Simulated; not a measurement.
## Electronic structure of FH₃OSi₂ in real space

The calculation's input:

```
crystal:
  periodic: [false, false, false]
  atoms:
    - { symbol: F, position_ang: [0.7202, -2.4881, 1.48869] }
    - { symbol: Si, position_ang: [-0.5657, -1.97727, 0.60342] }
    - { symbol: O, position_ang: [-0.27364, -0.62027, -0.2194] }
    - { symbol: Si, position_ang: [0.01455, 0.29499, -1.54589] }
    - { symbol: H, position_ang: [1.01552, 1.23797, -1.06088] }
    - { symbol: H, position_ang: [0.51881, -0.52355, -2.64763] }
    - { symbol: H, position_ang: [-1.29046, 0.86842, -1.85922] }
basis:
  gaussian: { orbitals: "6-31G" }
hamiltonian:
  xc: pbe
  dispersion: d4
relax:
  f_tol: 0.015
  max_steps: 40
output:
  orbitals: {}
```

Command:

```sh
dft run input.yaml --threads 1 --pin off --max-ram 2048MiB --backend cpu --events-out ev --progress --plain --runs-dir out
```

The fields are those of the relaxed geometry.

These are results of RKS PBE-D4/6-31G, not measurements.

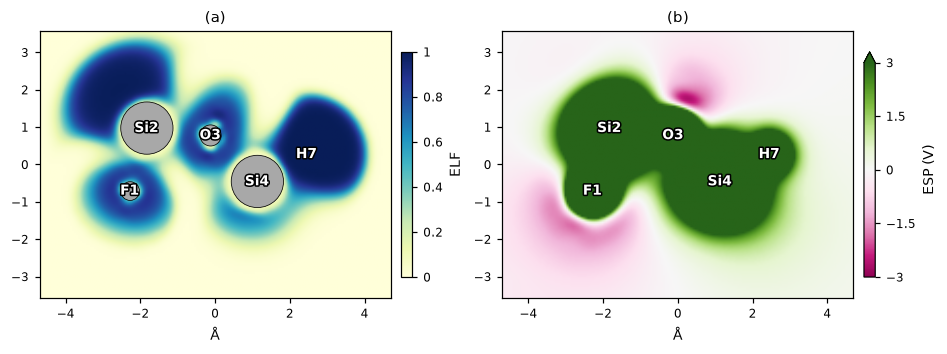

Figure 1. (a) ELF; (b) molecular electrostatic potential on the plane of atoms Si2, O3 and Si4. Grey discs cover the atomic cores in the ELF map.

Read the bonding off the picture.

- The section cuts through F, Si, O and H sites.
- Si–O (1.72 Å): the ELF peaks at about 0.80 between the atoms: a polar covalent bond.
- Si–F (1.74 Å): the ELF peaks at about 0.80 in the valence shell of F, 0.5 Å from its nucleus, and is about 0.35 at the midpoint.
- Si–H (1.51 Å): the ELF climbs to about 1 towards the hydrogen, as it does in any bond to H.
- Si–O (1.76 Å): the ELF peaks at about 0.85 between the atoms: a shared but strongly polarised pair.
- The ELF also peaks beside F1, O3 and Si2, away from the bonds: lone-pair regions.
- In this plane, outside the dense part of the molecule, the potential is most negative (−2.4 V) near O3.

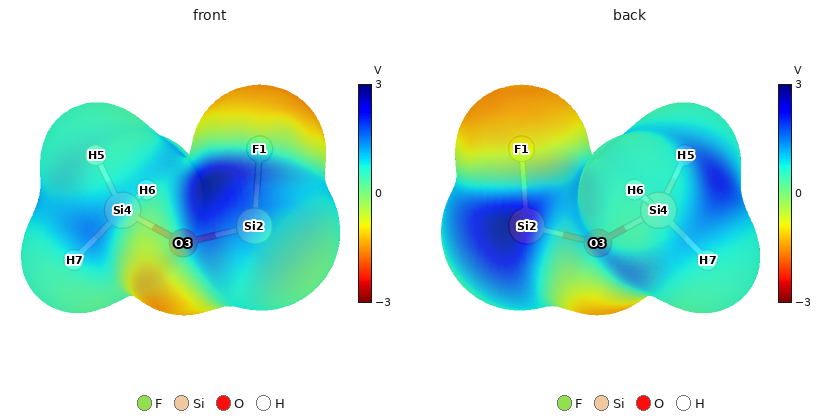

Figure 2. The electrostatic potential painted on the density surface at 0.004 e/bohr³, seen from the front and from behind; the colour scale runs from red (negative) to blue (positive).

Where is the surface potential most negative and most positive?

The most negative region (about −1.5 V) lies over F1 and O3, the most positive (about +2.8 V) over Si2.

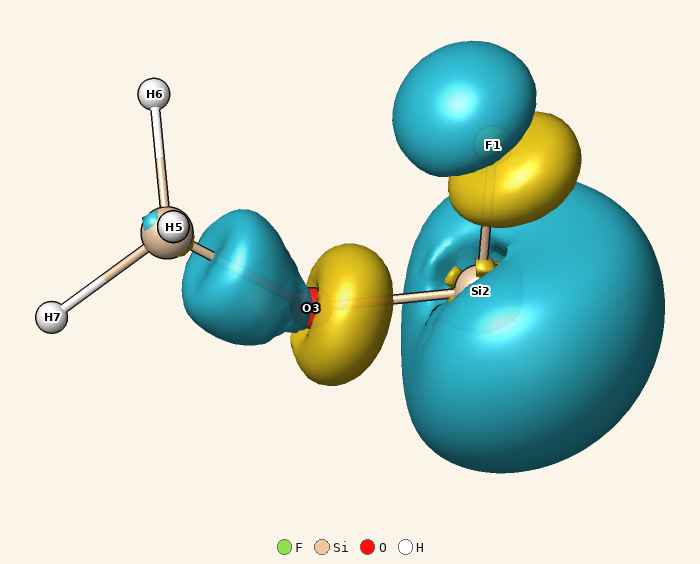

Figure 3. The HOMO at ±0.1 Å⁻³ᐟ² (yellow and cyan are the two phases), seen at a tilt.

Describe this orbital and give its energy.

It lies mainly on Si2 (about 65 %), F1 (about 20 %) and O3 (about 10 %). Its energy is −6.87 eV.

Run time: the PBE-D4/6-31G relaxation behind this (7 atoms in its input) needed 31 s (wall time) on one thread of Arm Neoverse V2, with a peak memory of 0.12 GiB. The host was shared with other jobs. The program was a development build.
